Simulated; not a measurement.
**Molecular dynamics, with input and output: CH₄F₂OSi**

CH₄F₂OSi, set up with UKS BHLYP-D4/6-31G.

It belongs to a series of runs on one base structure; here: dynamics from the start.

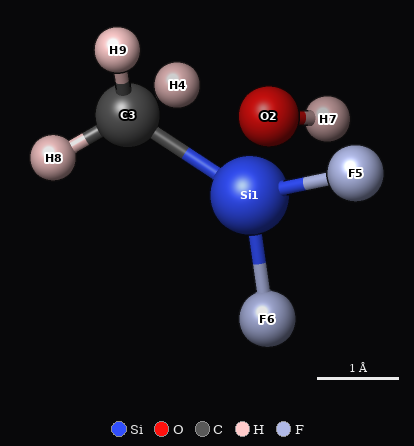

The structure as given in the input (ball-and-stick view, seen at a tilt; atoms are numbered from 1 in the order of the input).

### Input
```yaml
crystal:
  periodic: [false, false, false]
  atoms:
    - { symbol: Si, position_ang: [-0.7919, 0.1208, 0.4303] }
    - { symbol: O, position_ang: [1.2185, 0.5234, 0.6191] }
    - { symbol: C, position_ang: [-0.0617, -0.605, -1.0834] }
    - { symbol: H, position_ang: [1.1025, -0.1141, -0.4991] }
    - { symbol: F, position_ang: [-1.5489, 1.506, 0.6325] }
    - { symbol: F, position_ang: [-1.2138, -0.6008, 1.7846] }
    - { symbol: H, position_ang: [1.6934, 0.9869, 1.3215] }
    - { symbol: H, position_ang: [-0.0911, -1.6809, -1.1797] }
    - { symbol: H, position_ang: [-0.3071, -0.1363, -2.0258] }
magnetization:
  spin_polarized: true
basis:
  gaussian: { orbitals: "6-31G" }
hamiltonian:
  xc: bhlyp
  dispersion: d4
md:
  timestep: 0.5
  n_steps: 150
  ensemble: nve
  temperature: 1000.0
  initial_velocities: maxwell_boltzmann
  seed: 941710
```

Hardware: 1 thread of Arm Neoverse N1, 90 GiB of memory available, shared host.

Run as:
```bash
dft run input.yaml --threads 1 --pin off --max-ram 2048MiB --backend cpu --events-out ev --progress --plain --runs-dir out
```

### What the program printed
```
Error: YAML parse error: error: line 18 column 7: hamiltonian.xc: unknown variant `bhlyp`, expected one of `lda`, `lda-pw`, `pw92`, `pbe`, `pbesol`, `rpbe`, `revpbe`, `blyp`, `pbe0`, `revpbe0`, `b3lyp`, `b3lyp5`, `hse06`, `wpbeh`, `hiss`, `lc_wpbe`, `cam_b3lyp`, `hf`, `r2scan`, `r2scanh`, `r2scan0`, `r2scan50`
  --> <input>:18:7
   |
16 |   gaussian: { orbitals: "6-31G" }
17 | hamiltonian:
18 |   xc: bhlyp
   |       ^ hamiltonian.xc: unknown variant `bhlyp`, expected one of `lda`, `lda-pw`, `pw92`, `pbe`, `pbesol`, `rpbe`, `revpbe`, `blyp`, `pbe0`, `revpbe0`, `b3lyp`, `b3lyp5`, `hse06`, `wpbeh`, `hiss`, `lc_wpbe`, `cam_b3lyp`, `hf`, `r2scan`, `r2scanh`, `r2scan0`, `r2scan50`
19 |   dispersion: d4
20 | md:
   |
```

### Outcome

| quantity | value |
| --- | --- |
| outcome | refused by the program |

### Diagnosis

The program refused the input: “YAML parse error: error: line 18 column 7: hamiltonian.xc: unknown variant `bhlyp`, expected one of `lda`, `lda-pw`, `pw92`, `pbe`, `pbesol`, `rpbe`, `revpbe`, `blyp`, `pbe0`, `revpbe0`, `b3lyp`, `b3lyp5`, `hse06`, `wpbeh`, `hiss`, `lc_wpbe`, `cam_b3lyp`, `hf`, `r2scan`, `r2scanh`, `r2scan0`, `r2scan50` --> …”

Run time: the BHLYP-D4/6-31G dynamics run behind this (9 atoms in its input) lasted 0.02 s of wall time on one thread of Arm Neoverse N1. The machine was shared, and the program was a development build.
